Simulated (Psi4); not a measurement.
BH$_{3}$F (charge −1): single-point calculation

BH$_{3}$F, charge −1, SMILES [BH3-]F, computed with QCISD/2ZaPa-NR, RHF (Psi4 1.11).

The atoms were displaced at random from an optimised geometry.

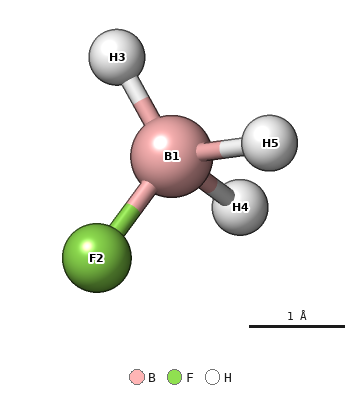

Fig. 1: The input geometry (ball-and-stick view, seen at a tilt; atoms are numbered from 1 in the order of the input). Bond lengths as drawn: B–F 1.43 Å and B–H 1.20 to 1.44 Å.

## Input file (calc.py)
```python
import psi4

psi4.set_memory(1600000000)
psi4.set_num_threads(1)
psi4.core.set_output_file('output.dat', False)

with open('bfh3.xyz') as f:
    atoms = ''.join(f.readlines()[2:])
m = psi4.geometry('-1 1\n' + atoms + '')

psi4.set_options({
    'basis': '2ZaPa-NR',
    'scf_type': 'pk',
    'freeze_core': True,
})

energy_value, wavefunction = psi4.energy("qcisd", molecule=m, return_wfn=True)
print(f'qcisd energy: {energy_value:.10f} Eh')
for k, v in sorted(psi4.core.scalar_variables().items()):
    print(f'{k:45s} {v:18.10f}')
```

## File bfh3.xyz
```
5
BFH3
B     -0.144963     0.054436     0.026643
F      0.814227    -0.708304     0.759677
H     -1.107368     0.411175     0.651722
H     -0.366802    -0.647192    -1.211496
H      0.550310     1.130990    -0.440624
```

Run on 1 thread of AMD EPYC (Zen 5), 128 GiB of memory available, shared host.

Launched with:
```bash
python calc.py
```

## Log
```
=> Loading Basis Set <=

    Name: 2ZAPA-NR
    Role: ORBITAL
    Keyword: BASIS

         ---------------------------------------------------------
                                   SCF
                              RHF Reference
                        1 Threads,   1525 MiB Core
         ---------------------------------------------------------

  ==> Geometry <==

    Molecular point group: c1
    Full point group: C1

    Geometry (in Angstrom), charge = -1, multiplicity = 1:

       Center              X                  Y                   Z               Mass
    ------------   -----------------  -----------------  -----------------  -----------------
         B           -0.536774016944     0.416377804822    -0.388653795102    11.009305360000
         F            0.422415983056    -0.346362195178     0.344380204898    18.998403162730
         H           -1.499179016944     0.773116804822     0.236425204898     1.007825032230
         H           -0.758613016944    -0.285250195178    -1.626792795102     1.007825032230
         H            0.158498983056     1.492931804822    -0.855920795102     1.007825032230

  Running in c1 symmetry.

  Rotational constants: A =      3.48563  B =      0.79167  C =      0.77585 [cm^-1]
  Rotational constants: A = 104496.55474  B =  23733.74659  C =  23259.32857 [MHz]
  Nuclear repulsion =   29.748927819334622

  Charge       = -1
  Multiplicity = 1
  Electrons    = 18
  Nalpha       = 9
  Nbeta        = 9

  ==> Algorithm <==

  SCF Algorithm Type is PK.
  DIIS enabled.
  MOM disabled.
  Fractional occupation disabled.
  Guess Type is SAD.
  Energy threshold   = 1.00e-08
  Density threshold  = 1.00e-08
  Integral threshold = 1.00e-12

  ==> Primary Basis <==

  Basis Set: 2ZAPA-NR
    Blend: 2ZAPA-NR
    Number of shells: 28
    Number of basis functions: 54
    Number of Cartesian functions: 56
    Spherical Harmonics?: true
    Max angular momentum: 2

  ==> Integral Setup <==

  Using in-core PK algorithm.
   Calculation information:
      Number of atoms:                   5
      Number of AO shells:              28
      Number of primitives:             66
      Number of atomic orbitals:        56
      Number of basis functions:        54

      Integral cutoff                 1.00e-12
      Number of threads:                 1

  Performing in-core PK
  Using 2206710 doubles for integral storage.
  We computed 82621 shell quartets total.
  Whereas there are 82621 unique shell quartets.

  ==> DiskJK: Disk-Based J/K Matrices <==

    J tasked:                  Yes
    K tasked:                  Yes
    wK tasked:                  No
    Memory [MiB]:             1144
    Schwarz Cutoff:          1E-12

  Minimum eigenvalue in the overlap matrix is 1.4350243374E-03.
  Reciprocal condition number of the overlap matrix is 1.7753203324E-04.
    Using symmetric orthogonalization.

  ==> Pre-Iterations <==

  SCF Guess: Superposition of Atomic Densities via on-the-fly atomic UHF (no occupation information).

   -------------------------
    Irrep   Nso     Nmo
   -------------------------
     A         54      54
   -------------------------
    Total      54      54
   -------------------------

  ==> Iterations <==

                        Total Energy        Delta E     RMS |[F,P]|

   @RHF iter SAD:  -124.93724918621615   -1.24937e+02   0.00000e+00
   @RHF iter   1:  -125.84954755527515   -9.12298e-01   6.66956e-03 DIIS/ADIIS
   @RHF iter   2:  -125.90322096703927   -5.36734e-02   4.05172e-03 DIIS/ADIIS
   @RHF iter   3:  -125.91835071087860   -1.51297e-02   4.95807e-04 DIIS/ADIIS
   @RHF iter   4:  -125.91886396148362   -5.13251e-04   1.49076e-04 DIIS/ADIIS
   @RHF iter   5:  -125.91893858958932   -7.46281e-05   2.60472e-05 DIIS
   @RHF iter   6:  -125.91894205610562   -3.46652e-06   6.44524e-06 DIIS
   @RHF iter   7:  -125.91894230646747   -2.50362e-07   1.09067e-06 DIIS
   @RHF iter   8:  -125.91894231450564   -8.03817e-09   1.90511e-07 DIIS
   @RHF iter   9:  -125.91894231475217   -2.46530e-10   2.61910e-08 DIIS
   @RHF iter  10:  -125.91894231475690   -4.73221e-12   6.02426e-09 DIIS
  Energy and wave function converged.

  ==> Post-Iterations <==

    Orbital Energies [Eh]
    ---------------------

    Doubly Occupied:

       1A    -26.011126     2A     -7.396651     3A     -1.313767
       4A     -0.506810     5A     -0.407961     6A     -0.402892
       7A     -0.351099     8A     -0.203271     9A     -0.152604

    Virtual:

      10A      0.169073    11A      0.179957    12A      0.182813
      13A      0.194988    14A      0.260856    15A      0.264469
      16A      0.319069    17A      0.454387    18A      0.468956
      19A      0.473500    20A      0.495703    21A      0.508049
      22A      0.544524    23A      0.602996    24A      0.708090
      25A      0.760898    26A      0.762835    27A      0.907576
      28A      1.129902    29A      1.185283    30A      1.242565
      31A      1.265399    32A      1.301079    33A      1.393792
      34A      1.707696    35A      1.766234    36A      1.841938
      37A      2.008818    38A      2.019634    39A      2.030607
      40A      2.157457    41A      2.178831    42A      2.284699
      43A      2.324549    44A      2.488573    45A      2.557549
      46A      2.719364    47A      2.784499    48A      2.940935
      49A      3.039720    50A      4.410273    51A      4.416586
      52A      4.559542    53A      4.597161    54A      4.828778

    Final Occupation by Irrep:
              A
    DOCC [     9 ]
    NA   [     9 ]
    NB   [     9 ]

  @RHF Final Energy:  -125.91894231475690

   => Energetics <=

    Nuclear Repulsion Energy =             29.7489278193346216
    One-Electron Energy =                -237.8433779303553592
    Two-Electron Energy =                  82.1755077962638296
    Total Energy =                       -125.9189423147569045

Computation Completed

Properties will be evaluated at   0.000000,   0.000000,   0.000000 [a0]

Properties computed using the SCF density matrix

 Multipole Moments:

 ------------------------------------------------------------------------------------
     Multipole            Electronic (a.u.)      Nuclear  (a.u.)        Total (a.u.)
 ------------------------------------------------------------------------------------

 L = 1.  Multiply by 2.5417464519 to convert [e a0] to [Debye]
 Dipole X            :          2.2930662           -1.8546137            0.4384525
 Dipole Y            :         -2.3101444            1.7865994           -0.5235450
 Dipole Z            :          3.0203593           -2.0600576            0.9603018
 Magnitude           :                                                    1.1783546

 ------------------------------------------------------------------------------------

	total time  =          1 seconds =       0.02 minutes
 MINTS: Wrapper to libmints.

   Calculation information:
      Number of threads:                 1
      Number of atoms:                   5
      Number of AO shells:              28
      Number of SO shells:              28
      Number of primitives:             66
      Number of atomic orbitals:        56
      Number of basis functions:        54

      Number of irreps:                  1
      Integral cutoff                 1.00e-12
      Number of functions per irrep: [  54 ]

 OEINTS: Overlap, kinetic, potential, dipole, and quadrupole integrals
         stored in file 35.

      Computing two-electron integrals...done
      Computed 1077511 non-zero two-electron integrals.
        Stored in file 33.

        ==> Transform all two-electron integrals <==

	Presorting SO-basis two-electron integrals.
	Sorting File: SO Ints (nn|nn) nbuckets = 1
	Constructing frozen core operators
	Starting first half-transformation.
	Sorting half-transformed integrals.
	First half integral transformation complete.
	Starting second half-transformation.
	Two-electron integral transformation complete.

	total time  =          0 seconds =       0.00 minutes

        **********************************************************
        *                                                        *
        *                   CCSD Integral Sort                   *
        *                                                        *
        **********************************************************

        CC integral sort will use                     49.04 mb

        Number of (ab|cd) temporary files:                2
        Number of (ab|ci) temporary files:                3
        Starting temporary file number:                 270

        Initial sort........done.

        Sort (IJ|KL)........done.
        Sort (IJ|KA) 1/2....done.
        Sort (IJ|KA) 2/2....done.
        Sort (IA|JB)........done.
        Sort (IJ|AB)........done.
        Sort (IA|BC) 1/3....done.
        Sort (IA|BC) 2/3....done.
        Sort (IA|BC) 3/3....done.
        Sort (AB|CD) 1/2....done.
        Sort (AB|CD) 2/2....done.

	total time  =          0 seconds =       0.00 minutes

        *****************************************************
        *                                                   *
        *                       QCISD                       *
        *                                                   *
        *****************************************************

  ==> Input parameters <==

        Freeze core orbitals?                 yes
        Use frozen natural orbitals?           no
        r_convergence:                  1.000e-07
        e_convergence:                  1.000e-06
        Number of DIIS vectors:                 8
        Number of frozen core orbitals:         2
        Number of active occupied orbitals:     7
        Number of active virtual orbitals:     45
        Number of frozen virtual orbitals:      0

  ==> Memory <==

        available memory =                           1525.88 mb
        minimum memory requirements for QCISD =         2.31 mb

  ==> Define tiling <==

        v(ab,cd) diagrams will be evaluated in   1 blocks.
        v(ab,ci) diagrams will be evaluated in   1 blocks over ov2.
        v(ab,ci) diagrams will be evaluated in   1 blocks over ov.

  Allocate cpu memory (    10.48 mb).....done.
  Initialize cpu memory..................done.

  ==> MP4(SDQ) <==

        1st-order doubles amplitudes...............done.
        MP2 energy.................................done.
        MP3 energy.................................done.
        2nd-order singles and doubles amplitudes...done.
        MP4(SD)....................................done.
        MP4(Q).....................................done.

  Begin singles and doubles quadratic ci iterations

   Iter  DIIS          Energy       d(Energy)          |d(T)|     time
      0   0 1   -0.3384426248   -0.3384426248    0.0190366817        0
      1   1 1   -0.3390586815   -0.0006160567    0.0092660500        0
      2   2 1   -0.3400718362   -0.0010131547    0.0037624482        0
      3   3 1   -0.3405297079   -0.0004578717    0.0020187817        0
      4   4 1   -0.3405069954    0.0000227124    0.0003789041        0
      5   5 1   -0.3404859743    0.0000210212    0.0001916297        0
      6   6 1   -0.3404879582   -0.0000019840    0.0000538282        0
      7   7 1   -0.3404898424   -0.0000018841    0.0000281284        0
      8   8 1   -0.3404896308    0.0000002116    0.0000089759        0
      9   8 2   -0.3404896347   -0.0000000039    0.0000037190        0
     10   8 3   -0.3404894969    0.0000001378    0.0000016547        1
     11   8 4   -0.3404894954    0.0000000015    0.0000004832        0
     12   8 5   -0.3404895003   -0.0000000049    0.0000002407        0
     13   8 6   -0.3404894986    0.0000000018    0.0000000983        0

  QCISD iterations converged!

        T1 diagnostic:                         0.013698121245
        D1 diagnostic:                         0.028523452420

        OS MP2 correlation energy:            -0.243162458343
        SS MP2 correlation energy:            -0.072870992467
        MP2 correlation energy:               -0.316033450810
      * MP2 total energy:                   -126.234975765567

        OS MP2.5 correlation energy:          -0.253524840454
        SS MP2.5 correlation energy:          -0.070068233484
        MP2.5 correlation energy:             -0.323593073938
      * MP2.5 total energy:                 -126.242535388695

        OS MP3 correlation energy:            -0.263887222566
        SS MP3 correlation energy:            -0.067265474501
        MP3 correlation energy:               -0.331152697067
      * MP3 total energy:                   -126.250095011824

        OS MP4(SDQ) correlation energy:       -0.272201685588
        SS MP4(SDQ) correlation energy:       -0.065078288365
        MP4(SDQ) correlation energy:          -0.339656173816
      * MP4(SDQ) total energy:              -126.258598488573

        OS QCISD correlation energy:          -0.273862007143
        SS QCISD correlation energy:          -0.066627491442
        QCISD correlation energy:             -0.340489498585
      * QCISD total energy:                 -126.259431813342

  Total time for QCISD iterations:       0.43 s (user)
                                         0.19 s (system)
                                            1 s (total)

  Time per iteration:                    0.03 s (user)
                                         0.01 s (system)
                                         0.08 s (total)

	total time  =          2 seconds =       0.03 minutes
```

## Standard output
```
qcisd energy: -126.2594318133 Eh
CC D1 DIAGNOSTIC                                    0.0285234524
CC T1 DIAGNOSTIC                                    0.0136981212
CURRENT CORRELATION ENERGY                         -0.3404894986
CURRENT ENERGY                                   -126.2594318133
CURRENT REFERENCE ENERGY                         -125.9189423148
DD SOLVATION ENERGY                                 0.0000000000
HF KINETIC ENERGY                                 125.7277696645
HF POTENTIAL ENERGY                              -251.6467119793
HF TOTAL ENERGY                                  -125.9189423148
HF VIRIAL RATIO                                     2.0015205284
MP2 CORRELATION ENERGY                             -0.3160334508
MP2 DOUBLES ENERGY                                 -0.3160334508
MP2 OPPOSITE-SPIN CORRELATION ENERGY               -0.2431624583
MP2 SAME-SPIN CORRELATION ENERGY                   -0.0728709925
MP2 SINGLES ENERGY                                  0.0000000000
MP2 TOTAL ENERGY                                 -126.2349757656
MP2.5 CORRELATION ENERGY                           -0.3235930739
MP2.5 DOUBLES ENERGY                               -0.3235930739
MP2.5 OPPOSITE-SPIN CORRELATION ENERGY             -0.2535248405
MP2.5 SAME-SPIN CORRELATION ENERGY                 -0.0700682335
MP2.5 SINGLES ENERGY                                0.0000000000
MP2.5 TOTAL ENERGY                               -126.2425353887
MP3 CORRELATION ENERGY                             -0.3311526971
MP3 DOUBLES ENERGY                                 -0.3311526971
MP3 OPPOSITE-SPIN CORRELATION ENERGY               -0.2638872226
MP3 SAME-SPIN CORRELATION ENERGY                   -0.0672654745
MP3 SINGLES ENERGY                                  0.0000000000
MP3 TOTAL ENERGY                                 -126.2500950118
MP4(SDQ) CORRELATION ENERGY                        -0.3396561738
MP4(SDQ) TOTAL ENERGY                            -126.2585984886
NUCLEAR REPULSION ENERGY                           29.7489278193
ONE-ELECTRON ENERGY                              -237.8433779304
PCM POLARIZATION ENERGY                             0.0000000000
PE ENERGY                                           0.0000000000
QCISD CORRELATION ENERGY                           -0.3404894986
QCISD OPPOSITE-SPIN CORRELATION ENERGY             -0.2738620071
QCISD SAME-SPIN CORRELATION ENERGY                 -0.0666274914
QCISD TOTAL ENERGY                               -126.2594318133
SCF ITERATION ENERGY                             -125.9189423148
SCF ITERATIONS                                     10.0000000000
SCF TOTAL ENERGY                                 -125.9189423148
TWO-ELECTRON ENERGY                                82.1755077963
```

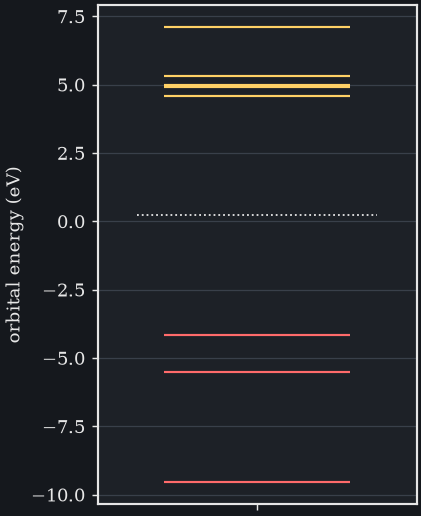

Fig. 2: Orbital energies near the frontier (SCF reference); the dotted line parts filled from empty levels, and levels within 0.02 eV of each other stand side by side. Highest filled −4.15 eV, lowest empty 4.60 eV, 8.75 eV apart.

## Key numbers

- outcome: converged
- total energy: −126.259432 hartree
- SCF energy: −125.918942 hartree
- MP2 energy: −126.234976 hartree
- correlation energy: −0.340489 hartree
- basis functions: 54
- T1 diagnostic: 0.014
- HOMO of the SCF reference: −4.15 eV
- LUMO of the SCF reference: 4.60 eV
- wall time: 4.2 s
- peak memory: 0.25 GiB
